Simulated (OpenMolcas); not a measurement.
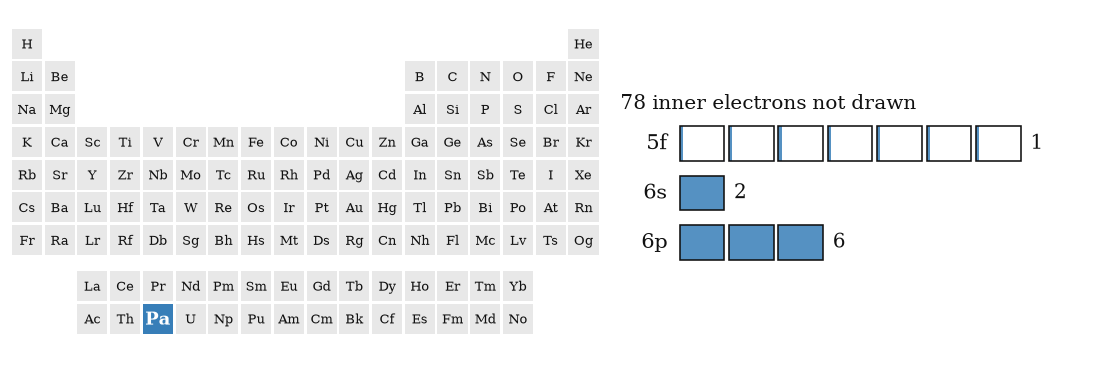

**Figure 1.** Left, the place of protactinium in the periodic table; right, the outer shells of the leading configuration of the lowest level: a box for each of the 2l + 1 orbitals, shaded by the share of the shell that is filled, with the electron count at the right.

# Multiconfigurational calculation for Pa⁴⁺ complex

Pa⁴⁺ with 6 ligands (F; tetragonal octahedron, 2.08 Å), neutralised by 6 outer point charges of +0.33 e, whose field is part of the energies. Computed at this level: state-averaged SS-CASPT2, IPEA shift 0.25, imaginary shift 0.1 hartree, closed shells 6s 6p of the metal and the valence shells of the ligands correlated, active space 1 electron in the shell 5f, basis ANO-RCC-VDZP on the metal and ANO-RCC-VDZP on the ligands, DKH2 scalar Hamiltonian, spin-orbit coupling by RASSI with atomic mean-field integrals (OpenMolcas).

**Results in brief**

```tsv
quantity	value
outcome	converged
energy of the lowest spin-free term	−27777.71795 hartree
energy of the lowest spin-orbit level	−27777.72605 hartree
CASPT2 correlation energy	−1.5516 hartree
largest spread among components of a term	0.0 cm⁻¹
lowest reference weight	0.712
hardware	1 thread of Arm Neoverse V1, 24 GiB of memory available, shared host
wall time	29 s
peak memory	1.3 GiB
```

**Remarks**

Caveats: covalent bonds, ligand orbitals missing from the active space; distances are set from ionic radii, not optimised.

**Input file**
```
&GATEWAY
Coord
7

Pa 0.0 0.0 0.0
F 2.080000 0.000000 0.000000
F 0.000000 2.080000 0.000000
F -2.080000 0.000000 0.000000
F 0.000000 -2.080000 0.000000
F 0.000000 0.000000 2.142400
F 0.000000 0.000000 -2.142400
Basis=Pa.ANO-RCC-VDZP,F.ANO-RCC-VDZP
Group=XYZ
NoMove
AngMom=0.0 0.0 0.0
AMFI
RICD
XField
3 Angstrom 0
4.480000 0.000000 0.000000 0.333333
0.000000 4.480000 0.000000 0.333333
0.000000 0.000000 4.542400 0.333333
&SEWARD
&RASSCF
FileOrb=start.orb
Symmetry=2
Spin=2
nActEl=1 0 0
Inactive=36 37
Ras2=0 7
CIRoot=7 7 1
SDav=7
CIMx=300
Iter=150 100
PrWF=0.3
OrbListing=Nothing
MaxOrb=0
LevShft=1.0
>>> COPY $Project.JobIph JOB001
&RASSI
NrOfJobIphs=1 7
1 2 3 4 5 6 7
IphNames
JOB001
EJob
SpinOrbit
DIPRint=1.0
SOCoupling=1000.0
Subsets=2
Property=9
'ANGMOM' 1 'ANGMOM' 2 'ANGMOM' 3 'MLTPL  1' 1 'MLTPL  1' 2 'MLTPL  1' 3
'AMFI' 1 'AMFI' 2 'AMFI' 3
SOProperty=3
'ANGMOM' 1 'ANGMOM' 2 'ANGMOM' 3
>>> COPY JOB001 $Project.JobIph
&CASPT2
Multistate=7 1 2 3 4 5 6 7
NoMult
Frozen=23 22
IPEA=0.25
Imaginary=0.1
MaxIter=60
WThr=0.0 0.3 0.05
PrWF=0.5
NoMix
```

The file start.orb holds starting orbitals from an earlier step. A driver script formed the levels outside the program, from RASSI's spin-orbit matrix and the CASPT2 energies (for multi-state variants, the effective Hamiltonian), averaged over the components of each term or state. The log and the time are those of the CASPT2 step.

Run as:
```bash
OMP_NUM_THREADS=1 MOLCAS_MEM=2457 MOLCAS_PROJECT=a pymolcas a.inp > a.log  # once for each step of the input, in one work folder
```

**The program's output (extracts)**
```
--- CASPT2 ---
Orbital specifications:
      -----------------------

      Symmetry species                           1   2
                                                ag  au
      Frozen orbitals                           23  22
      Inactive orbitals                         13  15
      Active orbitals                            0   7
      Secondary orbitals                        48  40
      Deleted orbitals                           0   0
      Number of basis functions                 84  84
Type of calculation                        SS-CASPT2
      Fock operator                              state-specific
      IPEA shift                                 0.25
      Real shift                                 0.00
      Imaginary shift                            0.10
      The input orbitals will be transformed to quasi-canonical
Reference energy:      -27776.1663305107
      E2 (Non-variational):      -1.5503510830
      Shift correction:          -0.0012638784
      E2 (Variational):          -1.5516149615
      Total energy:          -27777.7179454721
      Residual norm:              0.0000002987
      Reference weight:           0.71206
      Contributions to the CASPT2 correlation energy
      Active & Virtual Only:         -0.0000000000
      One Inactive Excited:          -0.0441029717
      Two Inactive Excited:          -1.5062481113
Reference energy:      -27776.1504623505
      E2 (Non-variational):      -1.5502895782
      Shift correction:          -0.0012692201
      E2 (Variational):          -1.5515587984
      Total energy:          -27777.7020211489
      Residual norm:              0.0000006700
      Reference weight:           0.71191
      Contributions to the CASPT2 correlation energy
      Active & Virtual Only:          0.0000000001
      One Inactive Excited:          -0.0465396498
      Two Inactive Excited:          -1.5037499286
::    CASPT2 Root  1     Total energy: -27777.71794547
::    CASPT2 Root  2     Total energy: -27777.70202115
::    CASPT2 Root  3     Total energy: -27777.70202111
::    CASPT2 Root  4     Total energy: -27777.69900792
::    CASPT2 Root  5     Total energy: -27777.67343968
::    CASPT2 Root  6     Total energy: -27777.67012522
::    CASPT2 Root  7     Total energy: -27777.67012511
```

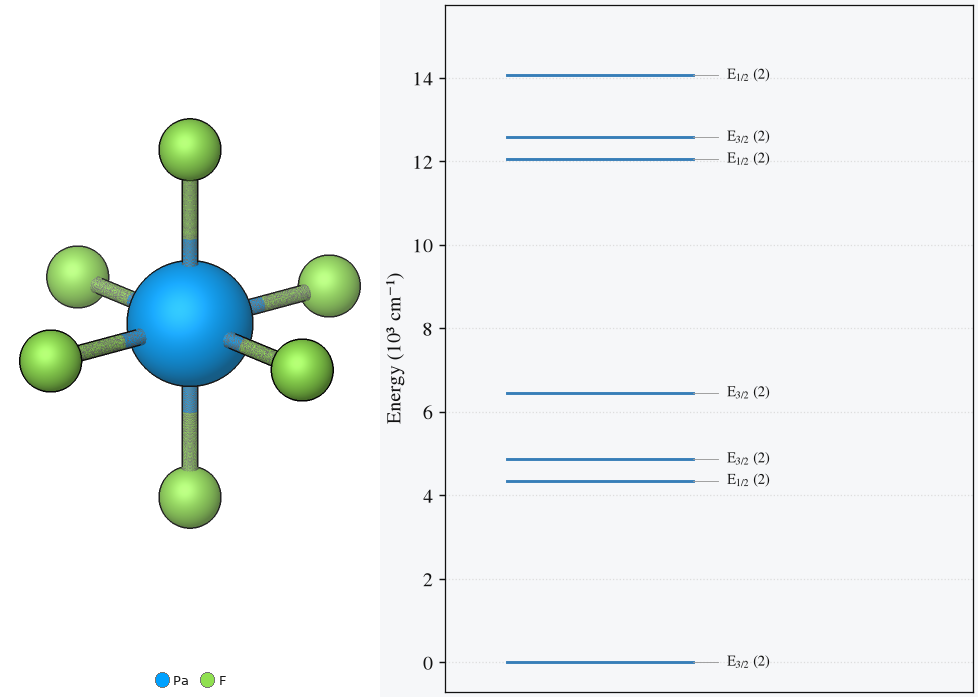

**Figure 2.** Pa⁴⁺ (5f) with 6 ligands, F⁻, at 2.08 Å (arrangement: tetragonal octahedron, D4h), axial distortion 1.03, neutralised by outer point charges of +0.33 e, and its levels. Labels give the representation in O, Td, D4 or D3 as the site allows (double group for half-integer spin) where it could be assigned and, in brackets, the degeneracy; spin-free states, where drawn, share the zero of the spin-orbit levels. The ground level is E₃/₂, a Kramers doublet, 100 % from states of spin multiplicity 2. Its principal g values are 0.46, 0.65 and 0.65. The next level lies at 4,350 cm⁻¹ (E₁/₂).
